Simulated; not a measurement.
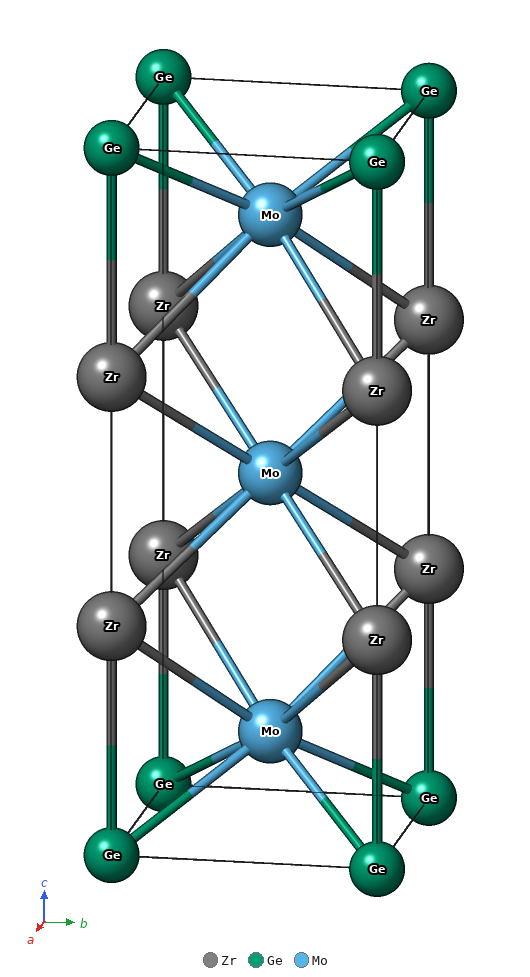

Shown here is a ball-and-stick view of the crystal, taken slightly off an axis. Thin lines show the conventional unit cell, with boundary atoms drawn in all their periodic places. Cell: a = 3.40 Å, b = 3.40 Å, c = 9.22 Å, α = 90.00°, β = 90.00°, γ = 90.00°.

Provenance: a structure type filled with these elements by a generator (whether the compound takes this form wasn't checked). Earlier steps of the study, as a rule a relaxation of our own, may have changed the cell and positions, so they can lie some per cent off the listed ones. It was the input of a calculation with the program.

Summary of the structure:

The solid is Zr$_{2}$GeMo$_{3}$. The lattice is primitive tetragonal and the space group P4/mmm (No. 123). The cell has 6 atoms, namely 2 Zr, 1 Ge, 3 Mo. Neighbours within bonding distance: Zr 9, Ge 10 and Mo 8 to 9 (mean 8.7). Not all metal-metal contacts are counted.

Run with an electronic-structure code, DFT PBE, scalar-relativistic, plane waves, PAW and these settings: a cutoff energy of 420 eV, k-points on a 12×12×4 grid, Gaussian smearing of 0.1 eV, no spin polarisation.

How large a gap does the method give, if there is one?

A metal: bands cross the Fermi level.

Predict the Bader charges.

Zr +1.01 e; Ge -0.48 e; Mo -1.05 to -0.24 e.

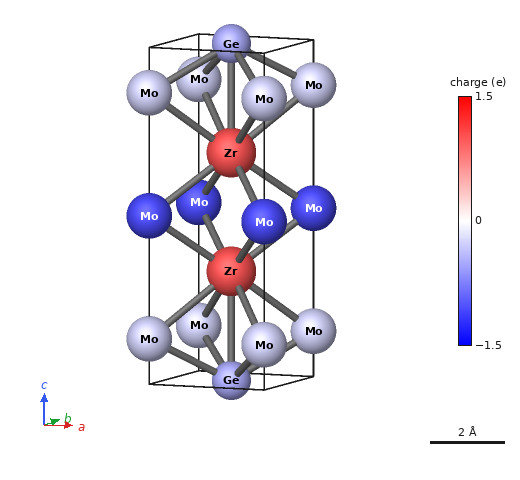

The atoms coloured by those charges. The run's cell of 6 atoms is drawn, so axes and origin can differ from the first picture.

Is this an equilibrium geometry for the method given?

Yes. The largest force is 0.01 eV/Å. The pressure is 0.0 GPa, close to zero.

Timing: the PBE single point behind this (6 atoms in its input) took 3 min of wall time on one thread of Arm Neoverse N1, with a peak memory of 0.75 GiB. Launch command: `dft run input.yaml --threads 1 --pin off --max-ram 2560MiB --backend cpu --events-out ev --progress --plain --runs-dir out`. The host was shared, and the program was a development build.
